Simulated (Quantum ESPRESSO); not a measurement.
# The band structure of 2H-WTe₂, 1 layer

2H-WTe₂, 1 layer, a = 3.567 Å in the plane. These bands were taken from a PBE calculation by Quantum ESPRESSO. Dots are the computed points. Zero is the top of the valence band.

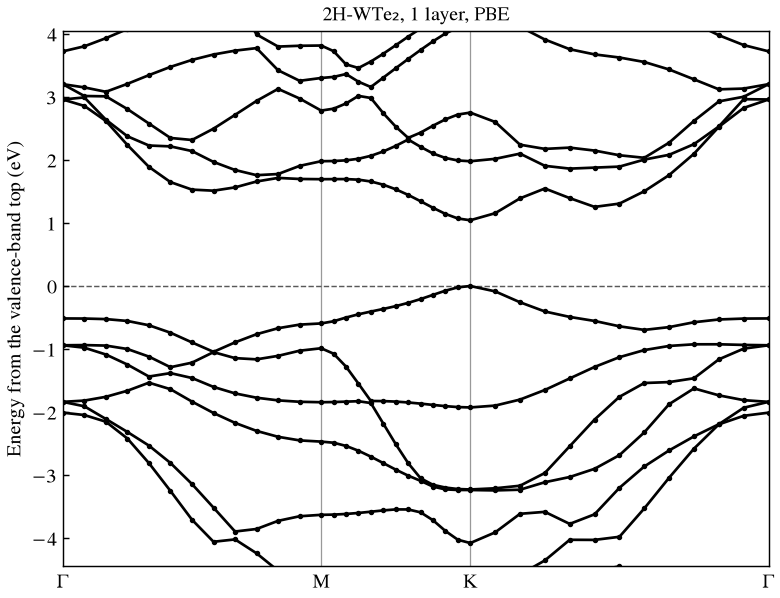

Both band edges lie at K on this path. The gap is 1.04 eV and direct on this path, to within 0.01 eV. Gaps from PBE tend to fall short of measured ones, often by a third or more. Spin–orbit coupling is left out.

| point | highest filled (eV) | lowest empty (eV) | difference (eV) |
| --- | --- | --- | --- |
| Γ | −0.51 | 2.96 | 3.47 |
| M | −0.59 | 1.69 | 2.29 |
| K | 0.00 | 1.04 | 1.04 |

Measured cost of this study's runs, whether or not they are used above (Quantum ESPRESSO's pw.x, PBE, Te2W, 3 atoms, cutoff 40 Ry), all on 4 MPI ranks of Arm Neoverse V2, shared host:

| run | k-mesh | wall time |
| --- | --- | --- |
| SCF | 12×12×1 | 15 s |
| bands at fixed density | – | 15 s |

Each time is that of one step. Some steps read the files of earlier runs, which need not all be listed here.

[This study's Quantum ESPRESSO runs used version 7.5.]
